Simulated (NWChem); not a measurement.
Single-point calculation of H$_{2}$O$_{3}$

The run: single-point calculation of H$_{2}$O$_{3}$. Method and program: B3LYP/cc-pVTZ, RKS (NWChem 7.3.0).

A bond length was changed on purpose from its optimised value.

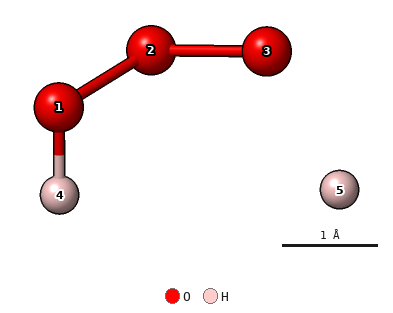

The structure as given in the input (ball-and-stick view, seen on its broad side; atoms are numbered from 1 in the order of the input). Sticks are drawn by distance; a stretched bond gets none, so the picture shows separate pieces. Bond lengths as drawn: H–O 0.97 Å and O–O 1.40 Å.

## Input
```python
from ase import Atoms
from ase.calculators.nwchem import NWChem

atoms = Atoms('OOOHH', positions=[
    [-1.021274, -1.379236, 0.222740],
    [-0.186604, -0.722846, 1.139110],
    [1.120136, -0.746116, 0.629950],
    [-1.363364, -0.651066, -0.316320],
    [1.239280, 0.782200, -0.199990],
])

calc = NWChem(
    label='nw',
    theory='dft',
    memory='2200 mb',
    basis='cc-pVTZ',
    basispar='spherical bse',
    dft={'xc': 'b3lyp', 'mult': '1', 'grid': 'fine', 'convergence': 'energy 1e-08', 'iterations': '100', 'mulliken': None},
    task='energy',
)
atoms.calc = calc

e = atoms.get_potential_energy()
print(f"E = {e:.6f} eV")
print("dipole (e A):", atoms.get_dipole_moment().round(4))
```

## File nw.nwi
```
title "nw"

permanent_dir nw

scratch_dir nw

start nw

geometry units angstrom nocenter noautosym noautoz
  O  -1.0212740000000000e+00 -1.3792359999999999e+00 2.2273999999999999e-01
  O  -1.8660399999999999e-01 -7.2284599999999999e-01 1.1391100000000001e+00
  O  1.1201360000000000e+00 -7.4611600000000000e-01 6.2995000000000001e-01
  H  -1.3633640000000000e+00 -6.5106600000000003e-01 -3.1631999999999999e-01
  H  1.2392799999999999e+00 7.8220000000000001e-01 -1.9999000000000000e-01
end

memory 2200 mb

basis spherical bse noprint
   * library cc-pVTZ
end

dft
  xc b3lyp
  mult 1
  grid fine
  convergence energy 1e-08
  iterations 100
  mulliken
end

task dft energy
```

Run on 1 thread of Intel Xeon (Granite Rapids), 32 GiB of memory available, shared host.

Command:
```bash
export ASE_NWCHEM_COMMAND="nwchem PREFIX.nwi > PREFIX.nwo"
python run.py
```

## What the program printed
```
E = -6167.699131 eV
dipole (e A): [-0.1934  0.4363 -0.3215]
```

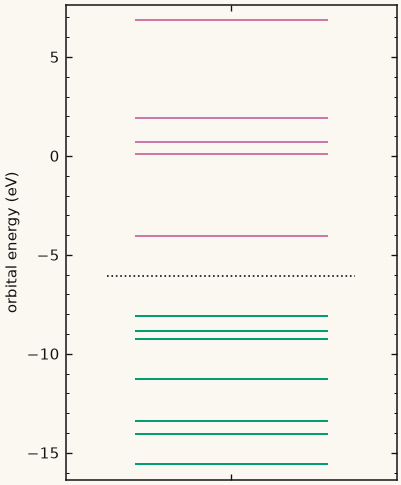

Orbital energies near the frontier; the dotted line parts filled from empty levels, and levels within 0.02 eV of each other stand side by side. Highest filled −8.09 eV, lowest empty −4.06 eV, 4.03 eV apart.

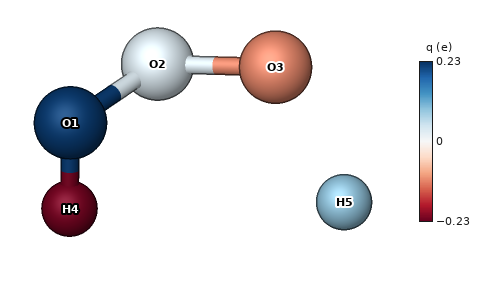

Löwdin charges, as the colour of each atom (ball-and-stick view, seen at a tilt; atoms are numbered from 1 in the order of the input). By element: O −0.11 to +0.22 and H −0.22 to +0.09 e.

## Key numbers

| quantity | value |
| --- | --- |
| outcome | converged |
| total energy | −226.658764 hartree |
| basis functions | 118 |
| HOMO | −8.09 eV |
| LUMO | −4.06 eV |
| dipole moment | 2.76 D |
| wall time | 18 s |
| peak memory | 0.11 GiB |
